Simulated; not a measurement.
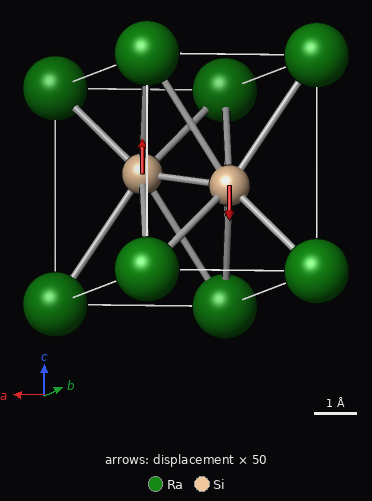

This is a relaxation of solid RaSi$_{2}$ (built on the BaSi2-type type) (coarse preliminary run). The starting structure is drawn; red arrows show the displacements (the part carried along by the change of the cell is left out), magnified 50 times.

A ball-and-stick model of the cell of the calculation, seen from a free direction.

Case: volume 26.010 Å^3/atom.

All numbers below come from an electronic-structure code, DFT PBEsol, scalar-relativistic, plane waves, PAW. (plane-wave cutoff 600 eV; k-point mesh 6 × 6 × 4; occupations gaussian; smearing width 0.05 eV; no spin polarisation; cell relaxed at fixed volume; force threshold 0.01 eV/Å; at most 40 steps)

### Which element moves most?

Silicon: up to 0.018 Å, against 0.000 Å for radium.

### What did the optimiser do to the structure, and how much energy did it gain?

The energy falls by 1.9 meV per cell of the calculation in 3 accepted moves (6 points after the start). The largest force component goes from 0.039 to 0.00023 eV/Å. Pressure: −0.14 GPa at the start and −0.23 GPa at the end. The line search rejected the trial steps at points 2, 4 of the run. At 1 point the geometry stayed and the basis and grid were re-selected for the new cell (energy shift of less than 0.05 meV per cell of the calculation at most each time). The largest moves relative to the cell, 0.018 Å, are those of Si atoms. Ra stays in place. The drawn cell changes at constant volume: a = b 4.095 → 4.077 Å (−0.4 %), c 5.374 → 5.420 Å (+0.9 %). Near-neighbour distances that change, for instance: Ra–Si 3.796 → 3.824 Å, Ra–Si 3.372 → 3.367 Å. The space group stays P-3m1 (No. 164).

The PBEsol fixed-volume relaxation behind this (3 atoms in its input) took 9.5 s on 4 threads of Arm Neoverse V1, with a peak memory of 0.64 GiB. The command was `dft run input.yaml --threads 4 --pin off --max-ram 4096MiB --backend cpu --events-out ev --progress --plain --runs-dir out`. The host was shared with other jobs. The program was a development build.
